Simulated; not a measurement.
**Molecular dynamics, with input and output: SnB2SiH8 (part 2 of 4)**

Continued. System: SnB2SiH8. Method: RKS r2SCAN-D4/def2-SVP. It belongs to a series of runs on one base structure; here: dynamics from the highest image of the converged band.

Geometry of the input (Å):
```
B  -0.6199  1.7211  -0.4908
B  -0.1693  0.5172  0.3812
Si -0.1930  -0.6172  2.0217
Sn 0.6910  -0.4944  -1.5342
H  -1.7195  1.1871  -0.7235
H  -0.3341  2.7333  -1.0648
H  1.2087  -0.5718  2.5501
H  -1.1173  -0.1094  3.0801
H  -0.5300  -2.0472  1.7400
H  0.6447  0.4028  -2.9925
H  -0.1184  -1.9841  -1.7904
H  2.3342  -0.7925  -1.1429
```

## The program's output, continued
```
md step   128: t =    64.00 fs  T =   184.5 K  F+E_penalty+E_count = -15186.12496733 eV  E_kin = 0.238520 eV  conserved = -15185.88644751 eV  (30 SCF iters)
md step   129: t =    64.50 fs  T =   170.1 K  F+E_penalty+E_count = -15186.10622753 eV  E_kin = 0.219833 eV  conserved = -15185.88639433 eV  (30 SCF iters)
md step   130: t =    65.00 fs  T =   159.7 K  F+E_penalty+E_count = -15186.09275311 eV  E_kin = 0.206387 eV  conserved = -15185.88636568 eV  (30 SCF iters)
md step   131: t =    65.50 fs  T =   153.7 K  F+E_penalty+E_count = -15186.08499845 eV  E_kin = 0.198634 eV  conserved = -15185.88636466 eV  (30 SCF iters)
md step   132: t =    66.00 fs  T =   152.1 K  F+E_penalty+E_count = -15186.08297541 eV  E_kin = 0.196584 eV  conserved = -15185.88639182 eV  (30 SCF iters)
md step   133: t =    66.50 fs  T =   154.6 K  F+E_penalty+E_count = -15186.08624302 eV  E_kin = 0.199797 eV  conserved = -15185.88644640 eV  (28 SCF iters)
md step   134: t =    67.00 fs  T =   160.5 K  F+E_penalty+E_count = -15186.09393357 eV  E_kin = 0.207410 eV  conserved = -15185.88652381 eV  (30 SCF iters)
these checks for a lower state are left out or cut short: starts, cluster_reference, orbital_swaps, neighbouring_geometries, increment
1259 factors; their error is unknown
mean field -15186.03773410 eV, -558.0765932622 hartree, gradient 1.1e-5 eV, S^2 0.000000; 0 other end points of the search recorded, 0 dependent functions left out
the calculation of the forces begins
reference -15186.03774790 eV, -558.0765937694 hartree; 27, 27 occupied and 85, 85 virtual orbitals, 1259 factors
1259 factors; their error is unknown
mean field -15186.03773410 eV, -558.0765932622 hartree, gradient 1.1e-5 eV, S^2 0.000000; 1 other end points of the search recorded, 0 dependent functions left out
the calculation of the forces begins
reference -15186.03774790 eV, -558.0765937694 hartree; 27, 27 occupied and 85, 85 virtual orbitals, 1259 factors
md step   135: t =    67.50 fs  T =   168.8 K  F+E_penalty+E_count = -15186.10482528 eV  E_kin = 0.218208 eV  conserved = -15185.88661697 eV  (28 SCF iters)
```

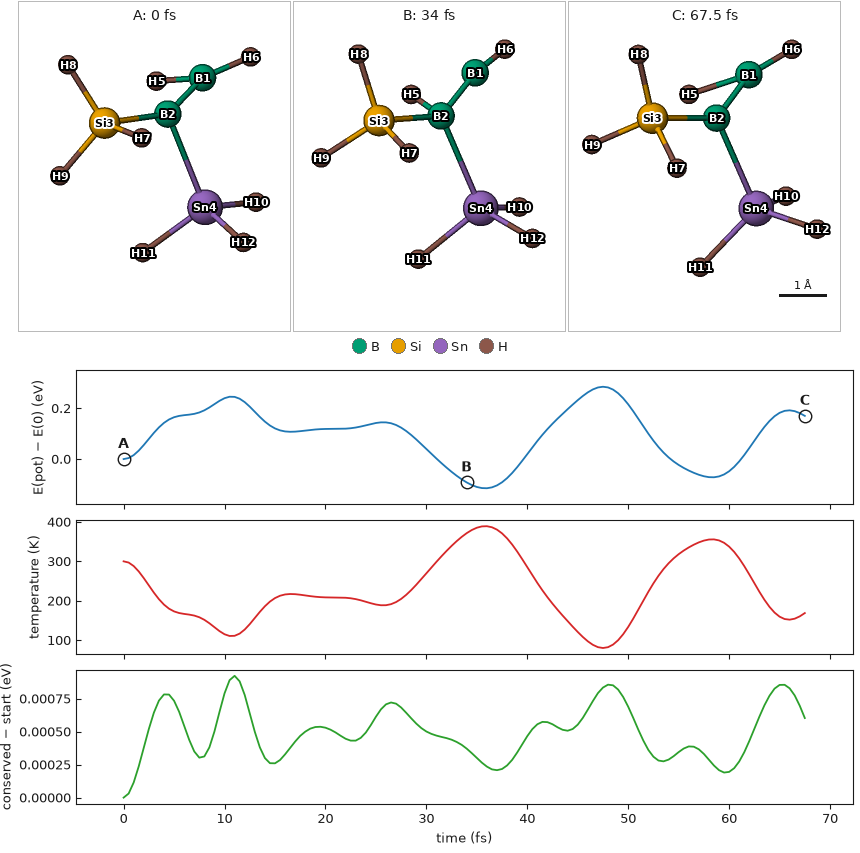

**Figure 1.** Frames of the molecular dynamics (ball-and-stick, seen at a tilt) above the curves, on which the letters mark them. The trajectory kept here has 136 frames over 67.5 fs. The temperature starts at 300 K, ranges from 80 to 389 K and averages 244 K over the second half. The potential energy ends 0.170 eV above its first value. The conserved quantity stays within 0.00092 eV. After an unweighted best fit of the last frame on the first, the root-mean-square displacement is 0.50 Å, and H9 has moved furthest (0.88 Å).

```
Total energy: -15186.10483909 eV, -558.0790593248 hartree
Atom 0 at    -0.629881     1.710899    -0.332712 Å, force     1.079006    -0.224772     0.085897 eV/Å
Atom 1 at    -0.155922     0.436562     0.352110 Å, force    -0.682884    -0.071847     0.370670 eV/Å
Atom 2 at    -0.264234    -0.557094     2.103838 Å, force     0.003584    -0.287413    -0.698729 eV/Å
Atom 3 at     0.710741    -0.498803    -1.569889 Å, force     0.252997     0.026189     0.113412 eV/Å
Atom 4 at    -1.502656     0.659430    -0.199504 Å, force     0.137027     0.605196    -0.168275 eV/Å
Atom 5 at    -0.535720     2.752914    -0.929690 Å, force    -0.811319    -0.290785    -0.050021 eV/Å
Atom 6 at     1.082827    -1.229153     2.180674 Å, force    -0.104744     0.233491     0.483623 eV/Å
Atom 7 at    -0.711262     0.282852     3.276548 Å, force     0.362090    -0.169346    -0.160788 eV/Å
Atom 8 at    -1.232102    -1.699132     1.983730 Å, force    -0.026809     0.079119     0.055405 eV/Å
Atom 9 at     0.138184     0.289411    -2.989229 Å, force     0.084151    -0.066204    -0.000382 eV/Å
Atom 10 at     0.320789    -2.189864    -1.714043 Å, force     0.095683     0.334718     0.070553 eV/Å
Atom 11 at     2.429634    -0.232919    -1.419712 Å, force    -0.388783    -0.168347    -0.101365 eV/Å
Dipole moment:    -0.124437     0.115931    -0.105869 e Å
```

## Trajectory as extended XYZ (Å, eV, eV/Å), 38 of the 136 frames kept, from step=0 to step=135
```
12
Properties=species:S:1:pos:R:3:forces:R:3 step=0 time_fs=0.0 energy=-15186.27500 temperature=300.0
B    -0.6199    1.7211   -0.4908   -0.0023  -0.0014  -0.0009
B    -0.1693    0.5172    0.3812    0.0006   0.0014   0.0015
Si   -0.1930   -0.6172    2.0217    0.0003   0.0007  -0.0003
Sn    0.6910   -0.4944   -1.5342    0.0003   0.0006  -0.0004
H    -1.7195    1.1871   -0.7235    0.0002   0.0009  -0.0004
H    -0.3341    2.7333   -1.0648    0.0008  -0.0002  -0.0003
H     1.2087   -0.5718    2.5501   -0.0004  -0.0012  -0.0001
H    -1.1173   -0.1094    3.0801    0.0009  -0.0004   0.0005
H    -0.5300   -2.0472    1.7400   -0.0007  -0.0002   0.0000
H     0.6447    0.4028   -2.9925   -0.0003  -0.0004  -0.0003
H    -0.1184   -1.9841   -1.7904    0.0005   0.0000   0.0001
H     2.3342   -0.7925   -1.1429    0.0001   0.0002   0.0005
12
Properties=species:S:1:pos:R:3:forces:R:3 step=4 time_fs=2.0 energy=-15186.21956 temperature=257.4
B    -0.6113    1.7151   -0.4807   -0.7715   0.2105  -0.2619
B    -0.1615    0.5058    0.3826   -0.1086   0.1687  -0.1405
Si   -0.1984   -0.6140    2.0196    0.2008  -0.0307   0.5088
Sn    0.6918   -0.4942   -1.5359   -0.2495   0.2064  -0.0335
H    -1.7591    1.1874   -0.7246    0.6942   0.1462   0.2010
H    -0.4069    2.7706   -1.0448    0.1049  -0.3588   0.1500
H     1.2125   -0.5541    2.5787   -0.2406  -0.1113  -0.2274
H    -1.0676   -0.0899    3.1362    0.0142  -0.0766  -0.2795
H    -0.5667   -2.0444    1.7406    0.0675   0.1202   0.0570
H     0.6381    0.3707   -3.0117   -0.0106   0.0233   0.0151
H    -0.1026   -1.9767   -1.7449   -0.1374  -0.2367  -0.0645
H     2.3022   -0.7784   -1.1328    0.4366  -0.0612   0.0753
12
Properties=species:S:1:pos:R:3:forces:R:3 step=7 time_fs=3.5 energy=-15186.15019 temperature=204.0
B    -0.6065    1.7111   -0.4737   -1.0840   0.3668  -0.3200
B    -0.1559    0.4977    0.3833   -0.1719   0.3066  -0.2407
Si   -0.2023   -0.6117    2.0185    0.2863  -0.0393   0.7987
Sn    0.6923   -0.4939   -1.5372   -0.3631   0.2709  -0.0522
H    -1.7731    1.1910   -0.7209    0.9063   0.1338   0.2735
H    -0.4590    2.7905   -1.0264    0.2149  -0.5196   0.1990
H     1.2100   -0.5434    2.5950   -0.3025  -0.1819  -0.3454
H    -1.0300   -0.0771    3.1719   -0.0193  -0.1107  -0.4376
H    -0.5927   -2.0396    1.7423    0.1038   0.1621   0.0868
H     0.6329    0.3472   -3.0258   -0.0156   0.0345   0.0291
H    -0.0939   -1.9765   -1.7121   -0.1934  -0.3380  -0.0958
H     2.2882   -0.7693   -1.1236    0.6385  -0.0852   0.1045
12
Properties=species:S:1:pos:R:3:forces:R:3 step=11 time_fs=5.5 energy=-15186.10491 temperature=168.9
B    -0.6035    1.7069   -0.4653   -1.0837   0.4077  -0.1481
B    -0.1490    0.4878    0.3835   -0.2250   0.5037  -0.3612
Si   -0.2071   -0.6086    2.0180    0.3101  -0.0337   0.9636
Sn    0.6930   -0.4936   -1.5390   -0.3059   0.1470  -0.0152
H    -1.7622    1.1996   -0.7069    0.7387  -0.0345   0.2571
H    -0.5208    2.8001   -0.9955    0.3779  -0.4445   0.1215
H     1.1969   -0.5353    2.6051   -0.1899  -0.2499  -0.4024
H    -0.9809   -0.0636    3.2048   -0.1423  -0.0959  -0.5088
H    -0.6239   -2.0279    1.7476    0.1181   0.1240   0.1009
H     0.6255    0.3170   -3.0435   -0.0168   0.0424   0.0454
H    -0.0886   -1.9873   -1.6718   -0.1640  -0.2989  -0.1150
H     2.2905   -0.7599   -1.1079    0.5827  -0.0675   0.0620
12
Properties=species:S:1:pos:R:3:forces:R:3 step=15 time_fs=7.5 energy=-15186.09145 temperature=158.2
B    -0.6043    1.7041   -0.4574   -0.5822   0.2960   0.2420
B    -0.1429    0.4798    0.3824   -0.2460   0.6780  -0.4432
Si   -0.2116   -0.6055    2.0187    0.2504  -0.0241   0.8513
Sn    0.6935   -0.4931   -1.5408   -0.0521  -0.1684   0.1016
H    -1.7246    1.2064   -0.6834    0.0953  -0.3575   0.1286
H    -0.5682    2.7936   -0.9604    0.4997  -0.0723  -0.0836
H     1.1771   -0.5368    2.6001    0.1016  -0.2851  -0.3490
H    -0.9375   -0.0535    3.2186   -0.3278  -0.0088  -0.4049
H    -0.6506   -2.0118    1.7566    0.0927  -0.0018   0.0878
H     0.6174    0.2885   -3.0595   -0.0127   0.0465   0.0535
H    -0.0892   -2.0091   -1.6358   -0.0396  -0.0941  -0.1232
H     2.3141   -0.7529   -1.0901    0.2208  -0.0086  -0.0609
12
Properties=species:S:1:pos:R:3:forces:R:3 step=18 time_fs=9.0 energy=-15186.05856 temperature=132.9
B    -0.6062    1.7027   -0.4510   -0.0229   0.2403   0.5355
B    -0.1389    0.4753    0.3805   -0.2497   0.7538  -0.4562
Si   -0.2146   -0.6033    2.0201    0.1869  -0.0283   0.6356
Sn    0.6939   -0.4928   -1.5421    0.1658  -0.4327   0.2085
H    -1.6926    1.2032   -0.6622   -0.5166  -0.6352   0.0055
H    -0.5916    2.7860   -0.9357    0.5324   0.2393  -0.2423
H     1.1642   -0.5449    2.5874    0.3515  -0.2931  -0.2652
H    -0.9128   -0.0464    3.2187   -0.4664   0.0858  -0.2473
H    -0.6683   -1.9995    1.7656    0.0577  -0.1109   0.0676
H     0.6111    0.2682   -3.0701   -0.0084   0.0500   0.0535
H    -0.0910   -2.0282   -1.6118    0.0700   0.0925  -0.1305
H     2.3381   -0.7480   -1.0781   -0.1003   0.0383  -0.1646
12
Properties=species:S:1:pos:R:3:forces:R:3 step=22 time_fs=11.0 energy=-15186.02994 temperature=111.1
B    -0.6089    1.7016   -0.4407    0.3741   0.3025   0.6507
B    -0.1343    0.4717    0.3767   -0.2616   0.7339  -0.3874
Si   -0.2185   -0.6003    2.0226    0.1643  -0.0587   0.3329
Sn    0.6945   -0.4926   -1.5438    0.3827  -0.7019   0.3220
H    -1.6681    1.1773   -0.6341   -0.8845  -0.7896  -0.0639
H    -0.6050    2.7842   -0.9110    0.4863   0.3780  -0.3285
H     1.1592   -0.5655    2.5620    0.5399  -0.2849  -0.1630
H    -0.8957   -0.0336    3.2112   -0.5727   0.1962  -0.0416
H    -0.6901   -1.9870    1.7798    0.0150  -0.1997   0.0410
H     0.6023    0.2429   -3.0826   -0.0046   0.0581   0.0480
H    -0.0907   -2.0501   -1.5843    0.1804   0.2857  -0.1435
H     2.3659   -0.7401   -1.0678   -0.4194   0.0804  -0.2667
12
Properties=species:S:1:pos:R:3:forces:R:3 step=26 time_fs=13.0 energy=-15186.08869 temperature=156.3
B    -0.6104    1.7016   -0.4283    0.0110   0.4298   0.3637
B    -0.1307    0.4706    0.3714   -0.3058   0.5682  -0.2288
Si   -0.2222   -0.5974    2.0256    0.2760  -0.1085   0.1901
Sn    0.6951   -0.4926   -1.5454    0.4672  -0.8053   0.3660
H    -1.6747    1.1226   -0.6078   -0.3787  -0.4889   0.0314
H    -0.6002    2.7955   -0.8984    0.3553   0.0931  -0.2355
H     1.1740   -0.5970    2.5302    0.4058  -0.2508  -0.1222
H    -0.9001   -0.0137    3.2016   -0.5163   0.2178   0.0239
H    -0.7113   -1.9818    1.7956    0.0008  -0.1676   0.0267
H     0.5934    0.2198   -3.0932   -0.0057   0.0706   0.0415
H    -0.0838   -2.0614   -1.5623    0.2158   0.3508  -0.1556
H     2.3784   -0.7292   -1.0675   -0.5253   0.0909  -0.3012
12
Properties=species:S:1:pos:R:3:forces:R:3 step=29 time_fs=14.5 energy=-15186.14275 temperature=197.9
B    -0.6114    1.7026   -0.4180   -0.4180   0.5073   0.0506
B    -0.1287    0.4712    0.3670   -0.3622   0.3809  -0.0762
Si   -0.2247   -0.5953    2.0281    0.4106  -0.1478   0.2013
Sn    0.6958   -0.4927   -1.5465    0.4359  -0.7600   0.3461
H    -1.6903    1.0687   -0.5875    0.2147  -0.1078   0.1332
H    -0.5873    2.8070   -0.8950    0.2205  -0.2203  -0.1193
H     1.1954   -0.6270    2.5031    0.1256  -0.1999  -0.1162
H    -0.9163    0.0067    3.1947   -0.3646   0.1587  -0.0422
H    -0.7271   -1.9821    1.8081    0.0110  -0.0731   0.0241
H     0.5865    0.2043   -3.1001   -0.0106   0.0824   0.0388
H    -0.0732   -2.0613   -1.5497    0.1874   0.3006  -0.1609
H     2.3749   -0.7188   -1.0747   -0.4504   0.0789  -0.2793
12
Properties=species:S:1:pos:R:3:forces:R:3 step=33 time_fs=16.5 energy=-15186.16752 temperature=217.1
B    -0.6142    1.7055   -0.4042   -0.6982   0.5077  -0.2487
B    -0.1272    0.4730    0.3608   -0.4512   0.1229   0.1263
Si   -0.2275   -0.5927    2.0316    0.5440  -0.1914   0.2483
Sn    0.6967   -0.4931   -1.5479    0.2709  -0.5514   0.2563
H    -1.7025    0.9944   -0.5558    0.7504   0.3176   0.2120
H    -0.5634    2.8143   -0.8942    0.0226  -0.4632  -0.0239
H     1.2268   -0.6733    2.4633   -0.2884  -0.0981  -0.0839
H    -0.9494    0.0387    3.1837   -0.0876   0.0210  -0.1943
H    -0.7477   -1.9845    1.8256    0.0340   0.0798   0.0227
H     0.5770    0.1863   -3.1080   -0.0222   0.0996   0.0393
H    -0.0532   -2.0517   -1.5383    0.0862   0.1126  -0.1611
H     2.3561   -0.7024   -1.0934   -0.1604   0.0428  -0.1929
12
Properties=species:S:1:pos:R:3:forces:R:3 step=36 time_fs=18.0 energy=-15186.16273 temperature=213.5
B    -0.6178    1.7089   -0.3944   -0.6196   0.3749  -0.3123
B    -0.1271    0.4748    0.3564   -0.5132  -0.0295   0.2506
Si   -0.2291   -0.5909    2.0344    0.5597  -0.2111   0.2170
Sn    0.6975   -0.4935   -1.5488    0.0768  -0.3229   0.1599
H    -1.6941    0.9456   -0.5269    0.8608   0.4913   0.2170
H    -0.5445    2.8088   -0.8946   -0.1181  -0.4141  -0.0416
H     1.2442   -0.7107    2.4313   -0.5008  -0.0089  -0.0195
H    -0.9770    0.0635    3.1709    0.1107  -0.0783  -0.2726
H    -0.7623   -1.9847    1.8394    0.0408   0.1631   0.0165
H     0.5693    0.1754   -3.1130   -0.0334   0.1120   0.0419
H    -0.0359   -2.0414   -1.5337   -0.0166  -0.0849  -0.1562
H     2.3374   -0.6890   -1.1124    0.1528   0.0083  -0.1008
12
Properties=species:S:1:pos:R:3:forces:R:3 step=40 time_fs=20.0 energy=-15186.15634 temperature=208.6
B    -0.6244    1.7145   -0.3823   -0.1942   0.0733  -0.1997
B    -0.1285    0.4770    0.3514   -0.5658  -0.1453   0.3615
Si   -0.2307   -0.5888    2.0384    0.4553  -0.2121   0.0285
Sn    0.6985   -0.4942   -1.5501   -0.1775  -0.0328   0.0432
H    -1.6551    0.8969   -0.4813    0.6473   0.4962   0.1683
H    -0.5236    2.7888   -0.8969   -0.2723  -0.0869  -0.1763
H     1.2505   -0.7606    2.3883   -0.5553   0.1002   0.1169
H    -1.0096    0.0938    3.1449    0.2911  -0.1488  -0.2537
H    -0.7806   -1.9794    1.8582    0.0178   0.1860  -0.0038
H     0.5579    0.1645   -3.1181   -0.0484   0.1247   0.0466
H    -0.0137   -2.0311   -1.5329   -0.1368  -0.3257  -0.1447
H     2.3187   -0.6709   -1.1409    0.5389  -0.0288   0.0133
12
Properties=species:S:1:pos:R:3:forces:R:3 step=44 time_fs=22.0 energy=-15186.15516 temperature=207.6
B    -0.6317    1.7203   -0.3708    0.5046  -0.0670  -0.0163
B    -0.1320    0.4787    0.3477   -0.5576  -0.1790   0.4182
Si   -0.2316   -0.5870    2.0425    0.2306  -0.1853  -0.3084
Sn    0.6995   -0.4948   -1.5514   -0.2630   0.0951   0.0015
H    -1.5923    0.8664   -0.4294    0.0982   0.2253   0.0863
H    -0.5130    2.7657   -0.9060   -0.3920   0.2690  -0.3276
H     1.2365   -0.8067    2.3499   -0.3367   0.1697   0.2840
H    -1.0315    0.1187    3.1096    0.3413  -0.1209  -0.0829
H    -0.7983   -1.9674    1.8768   -0.0442   0.1078  -0.0360
H     0.5446    0.1584   -3.1215   -0.0592   0.1300   0.0514
H     0.0036   -2.0328   -1.5376   -0.1729  -0.4084  -0.1295
H     2.3199   -0.6538   -1.1690    0.6508  -0.0363   0.0592
12
Properties=species:S:1:pos:R:3:forces:R:3 step=47 time_fs=23.5 energy=-15186.14681 temperature=201.2
B    -0.6361    1.7246   -0.3623    1.0897   0.1210   0.0214
B    -0.1359    0.4796    0.3458   -0.5073  -0.1814   0.4372
Si   -0.2320   -0.5858    2.0453    0.0184  -0.1584  -0.6075
Sn    0.7002   -0.4953   -1.5523   -0.1652   0.0438   0.0287
H    -1.5416    0.8496   -0.3881   -0.4023  -0.1027   0.0307
H    -0.5146    2.7541   -0.9207   -0.4789   0.3397  -0.3447
H     1.2171   -0.8372    2.3279   -0.0459   0.1852   0.4052
H    -1.0395    0.1344    3.0808    0.3011  -0.0426   0.1136
H    -0.8126   -1.9554    1.8899   -0.1038   0.0143  -0.0629
H     0.5332    0.1571   -3.1228   -0.0628   0.1283   0.0550
H     0.0123   -2.0440   -1.5443   -0.1285  -0.3252  -0.1153
H     2.3366   -0.6418   -1.1887    0.4854  -0.0220   0.0386
12
Properties=species:S:1:pos:R:3:forces:R:3 step=51 time_fs=25.5 energy=-15186.13036 temperature=188.6
B    -0.6384    1.7309   -0.3510    1.6101   0.5514  -0.1376
B    -0.1427    0.4802    0.3447   -0.4190  -0.1862   0.4343
Si   -0.2326   -0.5844    2.0482   -0.2249  -0.1413  -0.9505
Sn    0.7010   -0.4960   -1.5535    0.0932  -0.1513   0.1005
H    -1.4886    0.8229   -0.3320   -0.8249  -0.4118  -0.0092
H    -0.5332    2.7490   -0.9511   -0.5896   0.1220  -0.1893
H     1.1909   -0.8718    2.3125    0.3332   0.1693   0.5222
H    -1.0404    0.1542    3.0469    0.1989   0.0860   0.3761
H    -0.8352   -1.9394    1.9052   -0.1670  -0.0853  -0.0918
H     0.5159    0.1596   -3.1226   -0.0620   0.1194   0.0599
H     0.0200   -2.0691   -1.5572   -0.0095  -0.0779  -0.0908
H     2.3738   -0.6266   -1.2140    0.0615   0.0058  -0.0237
12
Properties=species:S:1:pos:R:3:forces:R:3 step=55 time_fs=27.5 energy=-15186.15111 temperature=204.7
B    -0.6351    1.7390   -0.3401    1.5595   0.6488  -0.3781
B    -0.1510    0.4801    0.3452   -0.3805  -0.1956   0.3854
Si   -0.2336   -0.5832    2.0499   -0.2913  -0.1647  -1.0706
Sn    0.7019   -0.4967   -1.5547    0.3344  -0.3493   0.1569
H    -1.4654    0.7818   -0.2763   -0.6952  -0.2786  -0.0314
H    -0.5742    2.7483   -0.9886   -0.6394  -0.1999   0.0531
H     1.1766   -0.8999    2.3167    0.4467   0.1589   0.5455
H    -1.0336    0.1771    3.0270    0.1386   0.1469   0.5113
H    -0.8641   -1.9263    1.9170   -0.1723  -0.0879  -0.1033
H     0.4962    0.1666   -3.1201   -0.0577   0.1059   0.0646
H     0.0274   -2.0970   -1.5735    0.1094   0.1906  -0.0601
H     2.4134   -0.6111   -1.2401   -0.3520   0.0249  -0.0734
```

The r2SCAN-D4/def2-SVP dynamics run behind this (12 atoms in its input) needed 8 min of wall time on 2 threads of Intel Xeon Platinum 8259CL (Skylake/Cascade Lake), with a peak memory of 0.19 GiB. The command was `dft run input.yaml --threads 2 --pin off --max-ram 3072MiB --backend cpu --events-out ev --progress --plain --runs-dir out`. The host was shared, and the program was a development build.
